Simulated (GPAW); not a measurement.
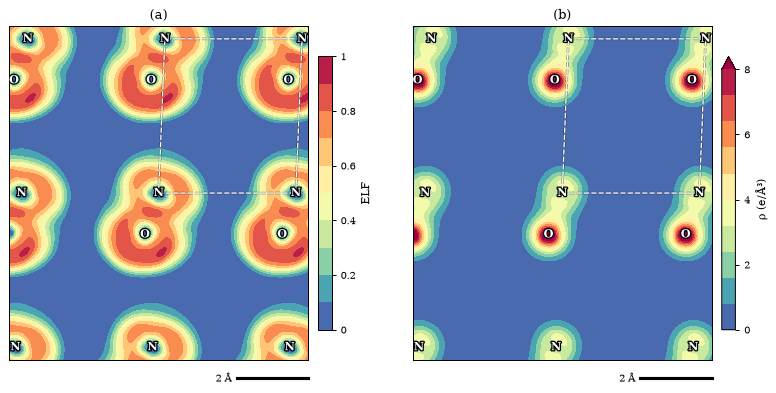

The picture shows: HPbNO₄. (a) electron localisation function; (b) valence charge density (pseudo) on the (001) plane of the conventional cell.

Space group P1; a generated structure, not necessarily the stable one.

All numbers below come from GPAW Kohn-Sham DFT of a periodic cell, PBE, GPAW PAW data sets (gpaw-data 1.2.1) (GPAW).

**What does the map show?**

- Atoms in the plane: N and O.
- N–O (1.22 Å): the density is about 3.6 e/Å³ at the midpoint; the ELF peaks at about 0.85 between the atoms (inside overlapping PAW spheres, so only a guide), as expected for localised, covalent bonding.
- Between the atoms the lowest density in this plane is 0.004 e/Å³.
- The ELF also peaks beside N and O, away from the bonds: lone-pair regions.

**Metal or insulator at this level of theory?**

It is gapped, with a Kohn–Sham gap of 0.59 eV on the k-point mesh, an upper bound to the gap of this method.

The PBE cell relaxation behind this (7 atoms in its input) needed 2.1 min of wall time on 8 MPI ranks of AMD EPYC 9R14 (Zen 4). The host was shared with other jobs.
